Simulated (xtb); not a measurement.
# A workflow on GaHI2 (SMILES [I][GaH][I])

Wanted: a geometry optimisation (GFN1-xTB), then vibrational wavenumbers, then the harmonic vibrations of GaHI2. 

The calculation is run with xtb 6.7.1 later snapshot.

### Step 1. The molecule

The species is GaHI2 (4 atoms), meant as a singlet with charge 0. SMILES: `[I][GaH][I]`. The shape comes from GFN2-xTB, which is rough for such elements, and wasn't checked as a minimum. The run starts from this shape.

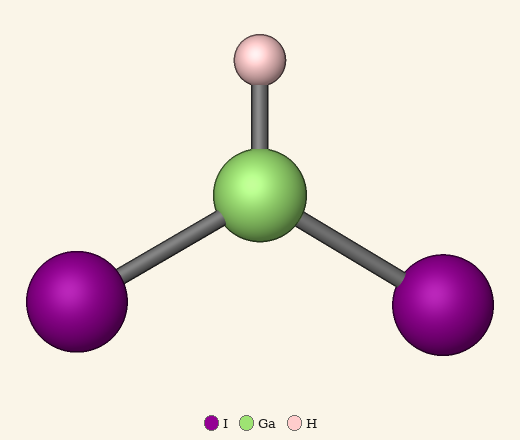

The structure, seen from a chosen angle (iodine purple, gallium green, hydrogen pink).

### Step 2. A structure relaxation at GFN1-xTB (ALPB methanol) (run 1)

Input file detailed.inp:

```
$chrg 0
$spin 0
$end
```

Input file input.xyz:

```xyz
4

I     -2.288850     0.071080    -0.684650
Ga     0.120410     0.193870    -0.042180
I      1.249340    -1.747070     1.049000
H      0.919100     1.482120    -0.322160
```

Run with:

```
$ xtb input.xyz -o vtight --alpb methanol -I detailed.inp --gfn 1 --parallel 1 > xtb.out
```

The log of the run:

```text
* xtb version 6.7.1
   ID    Z sym.   atoms
    1   53 I      1, 3
    2   31 Ga     2
    3    1 H      4

           -------------------------------------------------
          |                Calculation Setup                |
           -------------------------------------------------

          program call               : xtb input.xyz -o vtight --alpb methanol -I detailed.inp --gfn 1 --parallel 1
          coordinate file            : input.xyz
          omp threads                :                     1

           -------------------------------------------------
          |                 G F N 1 - x T B                 |
           -------------------------------------------------

      * Hamiltonian:
        H0-scaling (s, p, d)           1.850000    2.250000    2.000000
        zeta-weighting                 0.000000
      * Dispersion:
        s8                             2.400000
        a1                             0.630000
        a2                             5.000000
        s9                             0.000000
      * Repulsion:
        kExp                           1.500000
        rExp                           1.000000
      * Coulomb:
        alpha                          2.000000
        third order                    atomic
        anisotropic                    false
      * Halogen bond correction:
        rad-scale                      1.300000
        damping                        0.440000

      * Solvation model:               ALPB
        Solvent                        methanol
        Parameter file                 internal GFN1-xTB/ALPB
        Dielectric constant                3.2700E+01
        Reference state                gsolv [1 M gas/solution]
        Free energy shift                  4.3754E-03 Eh       2.7456E+00 kcal/mol
        Temperature                        2.9815E+02 K
        Density                            7.9200E-01 kg/L
        Solvent mass                       3.2040E+01 g/mol
        Interaction kernel             P16
        Born radius scaling (c1)           1.7266E+00
        Born radii integrator          GBOBC
        Born offset                        0.0000E+00 a0       0.0000E+00 AA
        H-bond correction              true
        Ion screening                  false
        Surface tension                    1.0000E-05 Eh       1.5569E+01 dyn/cm
        Grid points                               230 per atom

          ...................................................
          :                      SETUP                      :
          :.................................................:
          :  # basis functions                  32          :
          :  # atomic orbitals                  29          :
          :  # shells                           11          :
          :  # electrons                        18          :
          :  # halogen bonds                     0          :
          :  max. iterations                   250          :
          :  Hamiltonian                  GFN1-xTB          :
          :  restarted?                      false          :
          :  GBSA solvation                   true          :
          :  PC potential                    false          :
          :  electronic temp.          300.0000000     K    :
          :  accuracy                    1.0000000          :
          :  -> integral cutoff          0.2500000E+02      :
          :  -> integral neglect         0.1000000E-07      :
          :  -> SCF convergence          0.1000000E-05 Eh   :
          :  -> wf. convergence          0.2000000E-04 e    :
          :  Broyden damping             0.4000000          :
          :  net charge                          0          :
          :  unpaired electrons                  0          :
          ...................................................

 iter      E             dE          RMSdq      gap      omega  full diag
   1     -9.8568931 -0.985689E+01  0.673E+00    4.43       0.0  T
   2     -9.9398018 -0.829086E-01  0.272E+00    5.49       1.0  T
   3     -9.9462278 -0.642600E-02  0.150E+00    5.31       1.0  T
[... 6 lines of this table left out ...]
  10     -9.9463756 -0.153300E-11  0.132E-06    5.30   38011.6  T

   *** convergence criteria satisfied after 10 iterations ***

         #    Occupation            Energy/Eh            Energy/eV
      -------------------------------------------------------------
         1        2.0000           -0.8758934             -23.8343
       ...           ...                  ...                  ...
         3        2.0000           -0.5453377             -14.8394
         4        2.0000           -0.4571590             -12.4399
         5        2.0000           -0.4506017             -12.2615
[... 8 lines of this table left out ...]
        14                         -0.0896086              -2.4384
       ...                                ...                  ...
        29                          1.0336309              28.1265
      -------------------------------------------------------------
                  HL-Gap            0.1948645 Eh            5.3025 eV
             Fermi-level           -0.3201891 Eh           -8.7128 eV

[... 12 lines left out ...]
         :: total energy              -9.914155734587 Eh    ::
[... 37 lines left out ...]
          :   energy convergence         0.1000000E-06 Eh   :
          :   grad. convergence          0.2000000E-03 Eh/α :
[... 25 lines left out ...]
 * total energy  :    -9.9141557 Eh     change        0.1065814E-13 Eh
[... 16 lines left out ...]
 * total energy  :    -9.9051260 Eh     change        0.9029720E-02 Eh
[... 16 lines left out ...]
 * total energy  :    -9.9148172 Eh     change       -0.9691206E-02 Eh
[... 17 lines left out ...]
 * total energy  :    -9.9151027 Eh     change       -0.2854426E-03 Eh
[... 17 lines left out ...]
 * total energy  :    -9.9151724 Eh     change       -0.6969246E-04 Eh
[... 17 lines left out ...]
 * total energy  :    -9.9151011 Eh     change        0.7129053E-04 Eh
[... 17 lines left out ...]
 * total energy  :    -9.9151802 Eh     change       -0.7914755E-04 Eh
[... 17 lines left out ...]
 * total energy  :    -9.9151789 Eh     change        0.1333493E-05 Eh
[... 17 lines left out ...]
 * total energy  :    -9.9151805 Eh     change       -0.1670014E-05 Eh
[... 17 lines left out ...]
 * total energy  :    -9.9151797 Eh     change        0.8573741E-06 Eh
[... 16 lines left out ...]
 * total energy  :    -9.9151807 Eh     change       -0.1021098E-05 Eh
[... 15 lines left out ...]
 * total energy  :    -9.9151807 Eh     change        0.4802551E-07 Eh
[... 14 lines left out ...]
 * total energy  :    -9.9151807 Eh     change       -0.5559136E-07 Eh
[... 4 lines left out ...]
   *** GEOMETRY OPTIMIZATION CONVERGED AFTER 13 ITERATIONS ***
[... 2 lines left out ...]
 total energy gain   :        -0.0010250 Eh       -0.6432 kcal/mol
[... 15 lines left out ...]
 final structure:
[... 22 lines left out ...]
          |                Final Singlepoint                |
[... 19 lines left out ...]
          :  -> SCF convergence          0.1000000E-05 Eh   :
          :  -> wf. convergence          0.2000000E-04 e    :
[... 5 lines left out ...]
 iter      E             dE          RMSdq      gap      omega  full diag
   1     -9.9415782 -0.994158E+01  0.255E-05    5.09       0.0  T
   2     -9.9415782 -0.147438E-12  0.125E-05    5.09    4000.2  T
   3     -9.9415782  0.532907E-14  0.405E-06    5.09   12353.1  T

   *** convergence criteria satisfied after 3 iterations ***

         #    Occupation            Energy/Eh            Energy/eV
      -------------------------------------------------------------
         1        2.0000           -0.8735061             -23.7693
       ...           ...                  ...                  ...
         3        2.0000           -0.5439526             -14.8017
         4        2.0000           -0.4562595             -12.4155
         5        2.0000           -0.4481805             -12.1956
[... 8 lines of this table left out ...]
        14                         -0.0871933              -2.3727
       ...                                ...                  ...
        29                          1.0160760              27.6488
      -------------------------------------------------------------
                  HL-Gap            0.1870723 Eh            5.0905 eV
             Fermi-level           -0.3214759 Eh           -8.7478 eV

 SCC (total)                   0 d,  0 h,  0 min,  0.004 sec
 SCC setup                      ...        0 min,  0.000 sec (  2.506%)
 Dispersion                     ...        0 min,  0.000 sec (  0.252%)
 classical contributions        ...        0 min,  0.000 sec (  0.107%)
 integral evaluation            ...        0 min,  0.001 sec ( 32.853%)
 iterations                     ...        0 min,  0.001 sec ( 13.043%)
 molecular gradient             ...        0 min,  0.002 sec ( 48.873%)
 printout                       ...        0 min,  0.000 sec (  2.097%)

         :::::::::::::::::::::::::::::::::::::::::::::::::::::
         ::                     SUMMARY                     ::
         :::::::::::::::::::::::::::::::::::::::::::::::::::::
         :: total energy              -9.915180720102 Eh    ::
         :: w/o Gsasa/hb/shift        -9.902229085557 Eh    ::
         :: gradient norm              0.000076753145 Eh/a0 ::
         :: HOMO-LUMO gap              5.090495193924 eV    ::
         ::.................................................::
         :: SCC energy                -9.941578225448 Eh    ::
         :: -> electrostatic           0.001350941568 Eh    ::
         :: -> Gsolv                  -0.012976468167 Eh    ::
         ::    -> Gelec               -0.000024833622 Eh    ::
         ::    -> Gsasa               -0.017310994315 Eh    ::
         ::    -> Ghb                 -0.000016031602 Eh    ::
         ::    -> Gshift               0.004375391373 Eh    ::
         :: repulsion energy           0.027948576057 Eh    ::
         :: dispersion energy         -0.001551070711 Eh    ::
         :: halogen bond corr.         0.000000000000 Eh    ::
         :: add. restraining           0.000000000000 Eh    ::
         :: total charge               0.000000000000 e     ::
         :::::::::::::::::::::::::::::::::::::::::::::::::::::

           -------------------------------------------------
          |                Property Printout                |
           -------------------------------------------------

    * Orbital Energies and Occupations

         #    Occupation            Energy/Eh            Energy/eV
      -------------------------------------------------------------
         1        2.0000           -0.8735061             -23.7693
         2        2.0000           -0.8730580             -23.7571
         3        2.0000           -0.5439526             -14.8017
[... 16 lines of this table left out ...]
        20                         -0.0475731              -1.2945
       ...                                ...                  ...
        29                          1.0160760              27.6488
      -------------------------------------------------------------
                  HL-Gap            0.1870723 Eh            5.0905 eV
             Fermi-level           -0.3214759 Eh           -8.7478 eV

  Mulliken/CM5 charges         n(s)   n(p)   n(d)
     1     -0.03182  0.00138   1.990  5.057 -0.015
     2      0.16370  0.03808   1.213  1.067  0.556
     3     -0.03174  0.00145   1.990  5.057 -0.015
     4     -0.10014 -0.04091   1.100  0.000  0.000

Wiberg/Mayer (AO) data.
largest (>0.10) Wiberg bond orders for each atom

 ---------------------------------------------------------------------------
     #   Z sym  total        # sym  WBO       # sym  WBO       # sym  WBO
 ---------------------------------------------------------------------------
     1  53      1.493 --     2      1.360
     2  31      3.576 --     1      1.360     3      1.360     4      0.857
     3  53      1.493 --     2      1.360
     4   1      0.994 --     2      0.857
 ---------------------------------------------------------------------------

Topologies differ in total number of bonds
Writing topology from bond orders to xtbtopo.mol

 dipole moment from electron density (au)
     X       Y       Z
   0.2883   0.4619  -0.1008  total (Debye):    1.407

           -------------------------------------------------
          |                Geometry Summary                 |
           -------------------------------------------------

      molecular mass/u    :      324.5399506
   center of mass at/Å    :       -0.3870843      -0.6244267       0.1357901
  moments of inertia/u·Å² :        0.9957004E+02   0.1199727E+04   0.1299297E+04
rotational constants/cm⁻¹ :        0.1693043E+00   0.1405122E-01   0.1297442E-01

 * 3 selected distances

     #   Z          #   Z                                           value/Å
     1  53          2  31                                         2.5350757
     2  31          3  53                                         2.5352066 (max)
     2  31          4   1                                         1.5364951 (min)

 * 2 distinct bonds (by element types)

   Z      Z             #   av. dist./Å        max./Å        min./Å
   1 H   31 Ga          1     1.5364951     1.5364951     1.5364951
  31 Ga  53 I           2     2.5351411     2.5352066     2.5350757

optimized geometry written to: xtbopt.xyz

           -------------------------------------------------
          | TOTAL ENERGY               -9.915180720102 Eh   |
          | GRADIENT NORM               0.000076753145 Eh/α |
          | HOMO-LUMO GAP               5.090495193924 eV   |
           -------------------------------------------------

------------------------------------------------------------------------
------------------------------------------------------------------------
 total:
 * wall-time:     0 d,  0 h,  0 min,  0.083 sec
 *  cpu-time:     0 d,  0 h,  0 min,  0.083 sec
 * ratio c/w:     0.998 speedup
 SCF:
 * wall-time:     0 d,  0 h,  0 min,  0.007 sec
 *  cpu-time:     0 d,  0 h,  0 min,  0.007 sec
 * ratio c/w:     1.000 speedup
 ANC optimizer:
 * wall-time:     0 d,  0 h,  0 min,  0.070 sec
 *  cpu-time:     0 d,  0 h,  0 min,  0.070 sec
 * ratio c/w:     0.998 speedup
```

Standard error:

```text
normal termination of xtb
```

It also wrote xtbopt.xyz:

```text
4
 energy: -9.915180720102 gnorm: 0.000076753145 xtb: 6.7.1
I           -2.30949869669881        0.04533370908425       -0.68031581908241
Ga           0.13918440770801        0.22353021942841       -0.04880587207590
I            1.23569320892749       -1.77700400485834        1.05699808804430
H            0.93462108006331        1.50814007634568       -0.32786639688599
```

Run time: 0.099 s. Hardware: 1 thread of Arm Neoverse N1, shared host.

The path in brief:

```csv
step,energy from the first frame kept (eV)
0,0.0000
1,0.2457
2,-0.0180
3,-0.0258
4,-0.0277
5,-0.0257
6,-0.0279
7,-0.0278
8,-0.0279
9,-0.0279
10,-0.0279
11,-0.0279
12,-0.0279
```

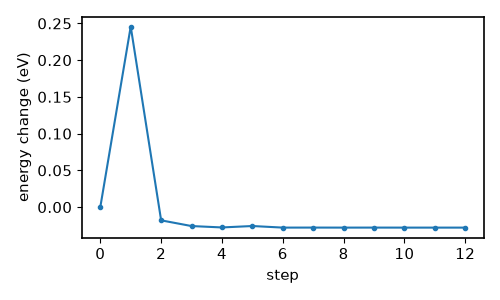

Energy along the run.

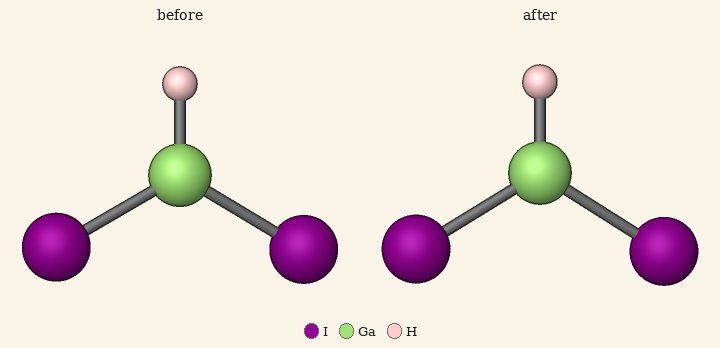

Before and after, at one scale.

After the run. Bond lengths: I1–Ga2 2.535 Å, Ga2–I3 2.535 Å, Ga2–H4 1.536 Å. Angles: I1–Ga2–I3 118.1°, I1–Ga2–H4 120.9°, I3–Ga2–H4 121.0°.

[end of part 1 of 2]
